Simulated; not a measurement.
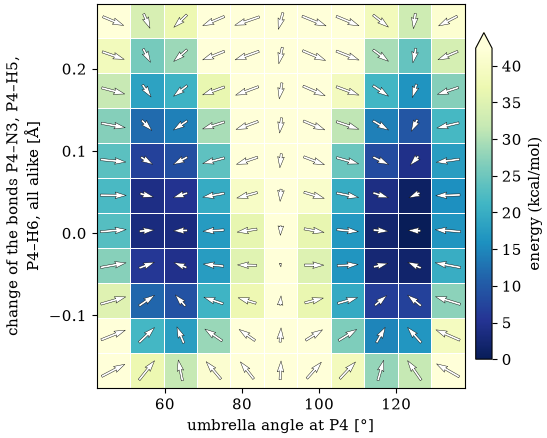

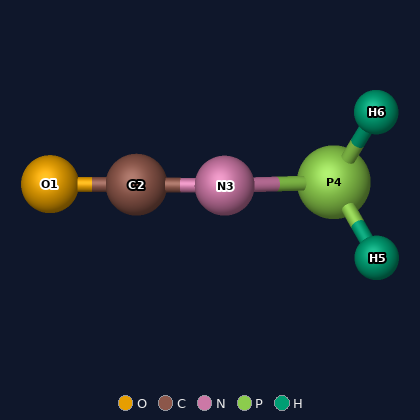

Energy landscape of CH2NOP, SMILES O=C=NP. First axis: umbrella angle at P4 (between each of its bonds and their common axis; 90 is planar). Second axis: change of the bonds P4–N3, P4–H5, P4–H6, all alike. Nothing is relaxed (all other coordinates rigid). Grid: 11 × 11 points. Points are written as (first, second). Energies are in kcal/mol, from the lowest grid point. Energies and slopes of some neighbouring points disagree (a jump in structure or state, or too coarse a mesh). The calculation used RKS r2SCAN-D4/def2-TZVP.

The picture shows one coloured cell a grid point, arrows along the force (downhill), their lengths compressed, one colour for all values above the top of the scale. The second picture is the structure at the lowest point.

> What does the map say about the system?

The lowest grid point is at (124.7°, 0.003 Å). Some other grid points that lie below all their computed neighbours, which need not make them true minima: (64.0°, 0.003 Å) (3.4 kcal/mol higher). The highest grid point, (90.0°, 0.258 Å), lies 95.7 kcal/mol above the lowest.

The values on the grid:

| second ↓, first → | 46.6 | 55.3 | 64.0 | 72.6 | 81.3 | 90.0 | 98.7 | 107.4 | 116.0 | 124.7 | 133.4 |
| --- | --- | --- | --- | --- | --- | --- | --- | --- | --- | --- | --- |
| 0.258 | 45.8 | 34.1 | 37.1 | 52.5 | 77.4 | 95.7 | 82.2 | 56.2 | 38.4 | 32.8 | 41.4 |
| 0.216 | 38.4 | 25.8 | 28.7 | 44.3 | 68.8 | 85.0 | 72.5 | 47.3 | 29.6 | 24.2 | 33.8 |
| 0.173 | 31.9 | 18.2 | 20.8 | 36.5 | 60.2 | 74.5 | 62.9 | 38.8 | 21.3 | 16.3 | 27.0 |
| 0.131 | 26.9 | 12.0 | 14.1 | 29.6 | 52.4 | 65.1 | 54.3 | 31.3 | 14.1 | 9.7 | 21.6 |
| 0.088 | 23.4 | 7.1 | 8.6 | 23.8 | 45.3 | 56.7 | 46.6 | 24.7 | 8.1 | 4.4 | 17.7 |
| 0.046 | 21.9 | 4.1 | 5.0 | 19.6 | 39.9 | 50.1 | 40.5 | 19.9 | 4.0 | 1.1 | 15.9 |
| 0.003 | 23.0 | 3.5 | 3.4 | 17.3 | 36.2 | 45.4 | 36.4 | 16.9 | 1.9 | 0.0 | 16.4 |
| −0.039 | 27.1 | 5.7 | 4.6 | 17.5 | 35.2 | 43.4 | 34.9 | 16.5 | 2.5 | 1.7 | 20.0 |
| −0.082 | 35.0 | 11.5 | 9.2 | 21.0 | 37.3 | 44.8 | 36.6 | 19.5 | 6.5 | 7.1 | 27.3 |
| −0.124 | 47.2 | 21.5 | 17.8 | 28.5 | 43.5 | 50.2 | 42.4 | 26.4 | 14.6 | 16.6 | 39.0 |
| −0.167 | 65.3 | 37.1 | 31.8 | 41.2 | 54.9 | 60.9 | 53.5 | 38.6 | 28.1 | 31.7 | 56.4 |

Each point was launched as `dft run input.yaml --threads 1 --pin off --max-ram 2560MiB --backend cpu --events-out ev --progress --plain --runs-dir out`. The whole map (121 points run) took 8.1 min on 1 thread of Intel(R) Xeon(R) 6975P-C (Granite Rapids), with other jobs on the host.
